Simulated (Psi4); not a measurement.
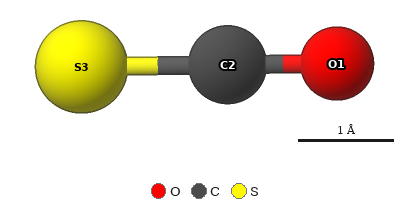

Figure 1. The input geometry (ball-and-stick view, seen at a tilt; atoms are numbered from 1 in the order of the input). Bond lengths as drawn: C–O 1.15 Å and C–S 1.54 Å.

COS: single-point calculation (part 1 of 2)

COS, SMILES O=C=S, computed with HF/CBS, RHF (Psi4 1.11).

The geometry comes from this level: GFN2-xTB.

### Input (run.py)
```python
import psi4

psi4.set_memory('1600 MB')
psi4.set_num_threads(1)
psi4.set_output_file('output.dat', False)

mol = psi4.geometry("""
0 1
O      0.917690     0.682680     0.579560
C      0.092740     0.066300     0.058350
S     -1.010430    -0.748980    -0.637910
""")

psi4.set_options(dict(scf_type='df', freeze_core=True, d_convergence=0.001, maxiter=100))

result, w = psi4.energy('scf/aug-cc-pv[dtq]z', return_wfn=True)
print(f'scf/aug-cc-pv[dtq]z energy: {result:.10f} Eh')
```

Machine: 1 thread of Intel Xeon @ 2.50GHz (Skylake/Cascade Lake), 64 GiB of memory available, shared host.

Launch command:
```bash
python run.py
```

### What the program printed
```
Psi4 1.11 release

  //>>>>>>>>>>>>>>>>>>>>>>>>>>>>>>>>>>>//
  //          CBS Computations         //
  //<<<<<<<<<<<<<<<<<<<<<<<<<<<<<<<<<<<//

    -----------------------------------------------------------------------
                               Psi4 1.11 release

    h
    h
    h

    -----------------------------------------------------------------------

    Memory:     1.5 GiB
    Threads:    1
                ecpint, einsums, f̶o̶r̶t̶e̶, gauxc, gcp, g̶d̶m̶a̶, geometric, g̶p̶u̶_̶d̶f̶c̶c̶,
                i̶n̶t̶e̶g̶r̶a̶t̶o̶r̶x̶x̶, i̶p̶i̶, libefp, m̶d̶i̶, m̶p̶2̶d̶, m̶r̶c̶c̶, ooo,
                o̶p̶e̶n̶f̶e̶r̶m̶i̶o̶n̶p̶s̶i̶4̶, pcmsolver, p̶s̶i̶4̶f̶o̶c̶k̶c̶i̶, p̶s̶i̶x̶a̶s̶,
                p̶y̶e̶i̶n̶s̶u̶m̶s̶, r̶e̶s̶p̶, s̶i̶m̶i̶n̶t̶, s̶n̶s̶m̶p̶2̶,
                v̶2̶r̶d̶m̶_̶c̶a̶s̶s̶c̶f̶

   => Loading Basis Set <=

    Name: AUG-CC-PVQZ
    Role: ORBITAL
    Keyword: BASIS

         ---------------------------------------------------------
                                   SCF
                              RHF Reference
                        1 Threads,   1525 MiB Core
         ---------------------------------------------------------

  ==> Geometry <==

    Molecular point group: cs
    Full point group: Cs

    Geometry (in Bohr), charge = 0, multiplicity = 1:

       Center              X                  Y                   Z               Mass
    ------------   -----------------  -----------------  -----------------  -----------------
         O            2.663860075086     1.679714763046     0.000000000000    15.994914619570
         C            0.821692301094     0.512012491333     0.000000000000    12.000000000000
         S           -1.641073604097    -1.032496266385     0.000000000000    31.972071174400

  Running in cs symmetry.

  Rotational constants: A = 183033.19764  B =      0.20754  C =      0.20754 [cm^-1]
  Rotational constants: A = 5487197221.69985  B =   6221.80340  C =   6221.79635 [MHz]
  Nuclear repulsion =   80.187879623294705

  Charge       = 0
  Multiplicity = 1
  Electrons    = 30
  Nalpha       = 15
  Nbeta        = 15

  ==> Algorithm <==

  SCF Algorithm Type is DF.
  DIIS enabled.
  MOM disabled.
  Fractional occupation disabled.
  Guess Type is SAD.
  Energy threshold   = 1.00e-06
  Density threshold  = 1.00e-03
  Integral threshold = 1.00e-12

  ==> Primary Basis <==

  Basis Set: AUG-CC-PVQZ
    Blend: AUG-CC-PVQZ
    Number of shells: 62
    Number of basis functions: 244
    Number of Cartesian functions: 319
    Spherical Harmonics?: true
    Max angular momentum: 4

   => Loading Basis Set <=

    Name: (AUG-CC-PVQZ AUX)
    Role: JKFIT
    Keyword: DF_BASIS_SCF

  ==> Integral Setup <==

  DFHelper Memory: AOs need 0.224 GiB; user supplied 1.118 GiB.
  SCF_SUBTYPE=INCORE selected. In-core MEM_DF algorithm will be used.
  Using in-core AOs.

  ==> MemDFJK: Density-Fitted J/K Matrices <==

    J tasked:                   Yes
    K tasked:                   Yes
    wK tasked:                   No
    Memory [MiB]:              1144
    Algorithm:                 Core
    Schwarz Cutoff:           1E-12
    Mask sparsity (%):       0.2721
    Fitting Condition:        1E-10

   => Auxiliary Basis Set <=

  Basis Set: (AUG-CC-PVQZ AUX)
    Blend: AUG-CC-PVQZ-JKFIT
    Number of shells: 114
    Number of basis functions: 468
    Number of Cartesian functions: 643
    Spherical Harmonics?: true
    Max angular momentum: 5

  Minimum eigenvalue in the overlap matrix is 1.9968715106E-05.
  Reciprocal condition number of the overlap matrix is 2.6585225825E-06.
    Using symmetric orthogonalization.

  ==> Pre-Iterations <==

  SCF Guess: Superposition of Atomic Densities via on-the-fly atomic UHF (no occupation information).

   -------------------------
    Irrep   Nso     Nmo
   -------------------------
     A'       153     153
     A"        91      91
   -------------------------
    Total     244     244
   -------------------------

  ==> Iterations <==

                           Total Energy        Delta E     RMS |[F,P]|

   @DF-RHF iter SAD:  -509.71282142674153   -5.09713e+02   0.00000e+00
   @DF-RHF iter   1:  -510.29053266991718   -5.77711e-01   2.23130e-03 ADIIS/DIIS
   @DF-RHF iter   2:  -510.31351214176442   -2.29795e-02   1.88256e-03 ADIIS/DIIS
   @DF-RHF iter   3:  -510.35133739477732   -3.78253e-02   1.94262e-04 ADIIS/DIIS
   @DF-RHF iter   4:  -510.35240419994466   -1.06681e-03   7.36516e-05 DIIS
   @DF-RHF iter   5:  -510.35259808013524   -1.93880e-04   2.43681e-05 DIIS
   @DF-RHF iter   6:  -510.35262454967301   -2.64695e-05   1.28605e-05 DIIS
   @DF-RHF iter   7:  -510.35262988857153   -5.33890e-06   2.37470e-06 DIIS
   @DF-RHF iter   8:  -510.35263002721922   -1.38648e-07   4.65844e-07 DIIS
  Energy and wave function converged.

  ==> Post-Iterations <==

    Orbital Energies [Eh]
    ---------------------

    Doubly Occupied:

       1Ap   -91.988301     2Ap   -20.651576     3Ap   -11.430172
       4Ap    -8.994047     5Ap    -6.675953     6Ap    -6.673223
       1App   -6.673223     7Ap    -1.504434     8Ap    -1.099653
       9Ap    -0.775683     2App   -0.660032    10Ap    -0.660032
      11Ap    -0.637884     3App   -0.423008    12Ap    -0.423008

    Virtual:

      13Ap     0.041890    14Ap     0.053230    15Ap     0.073047
       4App    0.073047    16Ap     0.085449     5App    0.085449
      17Ap     0.090617    18Ap     0.118221     6App    0.118224
      19Ap     0.165472    20Ap     0.172767    21Ap     0.186485
       7App    0.186491    22Ap     0.194582     8App    0.194582
      23Ap     0.200284    24Ap     0.220577    25Ap     0.270060
       9App    0.270060    26Ap     0.278623    10App    0.278623
      27Ap     0.333112    28Ap     0.359717    11App    0.375923
      29Ap     0.375928    30Ap     0.398181    12App    0.398183
      31Ap     0.448265    32Ap     0.481961    33Ap     0.524992
      13App    0.524998    34Ap     0.526498    14App    0.526498
      35Ap     0.539776    15App    0.539776    36Ap     0.549394
      16App    0.549394    37Ap     0.554862    38Ap     0.580610
      17App    0.580611    39Ap     0.642428    18App    0.642428
      40Ap     0.667048    19App    0.679658    41Ap     0.679660
      42Ap     0.693932    43Ap     0.811238    20App    0.811242
      44Ap     0.812668    21App    0.812668    45Ap     0.830381
      46Ap     0.852820    22App    0.899898    47Ap     0.899898
      48Ap     0.941697    23App    0.941698    49Ap     0.959406
      50Ap     1.020933    24App    1.084532    51Ap     1.084532
      52Ap     1.123689    25App    1.123689    53Ap     1.206520
      26App    1.267981    54Ap     1.267983    55Ap     1.378341
      56Ap     1.416940    27App    1.416940    28App    1.426360
      57Ap     1.426360    58Ap     1.457803    59Ap     1.463353
      29App    1.463353    30App    1.463947    60Ap     1.463960
      31App    1.517271    61Ap     1.517271    62Ap     1.576039
      32App    1.576039    63Ap     1.594421    33App    1.594424
      64Ap     1.617860    34App    1.624554    65Ap     1.624554
      35App    1.632811    66Ap     1.632811    67Ap     1.700950
      36App    1.700950    68Ap     1.767610    69Ap     1.818835
      37App    1.818836    70Ap     1.822759    38App    1.823001
      71Ap     1.824124    72Ap     1.894395    73Ap     1.941646
      39App    1.941652    40App    1.964104    74Ap     1.964104
      75Ap     1.976326    41App    2.138299    76Ap     2.138299
      77Ap     2.201760    42App    2.204753    78Ap     2.204840
      79Ap     2.279701    43App    2.279701    80Ap     2.284929
      44App    2.284931    81Ap     2.327112    45App    2.327112
      82Ap     2.629295    83Ap     2.636749    46App    2.636749
      84Ap     2.790180    47App    2.792841    85Ap     2.795246
      86Ap     2.977314    48App    2.977314    87Ap     3.049128
      88Ap     3.117761    49App    3.117782    89Ap     3.179256
      50App    3.179256    90Ap     3.315230    51App    3.324374
      91Ap     3.324478    92Ap     3.495479    93Ap     3.581792
      52App    3.581792    94Ap     3.672080    53App    3.672097
      54App    3.691276    95Ap     3.691276    96Ap     3.733431
      55App    3.733431    97Ap     3.780748    56App    3.847499
      98Ap     3.847499    57App    3.896221    99Ap     3.896221
      58App    3.898921   100Ap     3.898921   101Ap     3.996277
      59App    3.996299   102Ap     4.038520    60App    4.056525
     103Ap     4.056530    61App    4.170343   104Ap     4.170343
      62App    4.179040   105Ap     4.179040   106Ap     4.236419
     107Ap     4.446005    63App    4.446118   108Ap     4.448536
      64App    4.449877   109Ap     4.451262    65App    4.458845
     110Ap     4.458845   111Ap     4.728924    66App    4.733537
     112Ap     4.733537    67App    4.766764   113Ap     4.766777
     114Ap     4.824637   115Ap     5.042760    68App    5.217761
     116Ap     5.217775    69App    5.247517   117Ap     5.247518
      70App    5.639122   118Ap     5.639138    71App    5.877037
     119Ap     5.877037   120Ap     6.012941   121Ap     6.126633
      72App    6.177842   122Ap     6.177842    73App    6.200170
     123Ap     6.200381   124Ap     6.420127    74App    6.420127
      75App    6.551451   125Ap     6.551453    76App    6.605920
     126Ap     6.605920   127Ap     6.698411    77App    6.698411
     128Ap     6.773474    78App    6.840987   129Ap     6.841002
     130Ap     7.413177    79App    7.424684   131Ap     7.424684
     132Ap     7.842637    80App    7.842671   133Ap     8.146287
     134Ap     9.018685    81App    9.018721   135Ap     9.567613
     136Ap     9.801323   137Ap    10.627447    82App   10.627447
     138Ap    10.949491    83App   10.949491   139Ap    11.189861
      84App   11.189861    85App   11.303159   140Ap    11.303189
      86App   11.517798   141Ap    11.517803   142Ap    11.559343
      87App   11.911612   143Ap    11.911612   144Ap    12.273548
      88App   12.488259   145Ap    12.488259    89App   12.965336
     146Ap    12.965377    90App   12.988642   147Ap    12.988642
     148Ap    14.136542    91App   14.395426   149Ap    14.395429
     150Ap    14.860962   151Ap    21.347519   152Ap    25.865591
     153Ap    43.687429

    Final Occupation by Irrep:
             Ap   App
    DOCC [    12,    3 ]
    NA   [    12,    3 ]
    NB   [    12,    3 ]

  @DF-RHF Final Energy:  -510.35263002721922

   => Energetics <=

    Nuclear Repulsion Energy =             80.1878796232947053
    One-Electron Energy =                -862.5404463947495515
    Two-Electron Energy =                 271.9999367442355833
    Total Energy =                       -510.3526300272192202

Computation Completed

Properties will be evaluated at   0.000000,   0.000000,   0.000000 [a0]

Properties computed using the SCF density matrix

 Multipole Moments:

 ------------------------------------------------------------------------------------
     Multipole            Electronic (a.u.)      Nuclear  (a.u.)        Total (a.u.)
 ------------------------------------------------------------------------------------

 L = 1.  Multiply by 2.5417464519 to convert [e a0] to [Debye]
 Dipole X            :         -0.2812026           -0.0161433           -0.2973459
 Dipole Y            :         -0.1789769           -0.0101472           -0.1891241
 Dipole Z            :          0.0000000            0.0000000            0.0000000
 Magnitude           :                                                    0.3523954

 ------------------------------------------------------------------------------------

	total time  =          5 seconds =       0.08 minutes

    Psi4 run time: 0:00:04.99

    -----------------------------------------------------------------------
                               Psi4 1.11 release

    h
    h
    h

    -----------------------------------------------------------------------
```

Timing: the Psi4 run behind this (3 atoms in its input) needed 11 s of wall time on one thread of Intel Xeon Platinum 8259CL (Skylake/Cascade Lake). The machine was shared with other jobs.
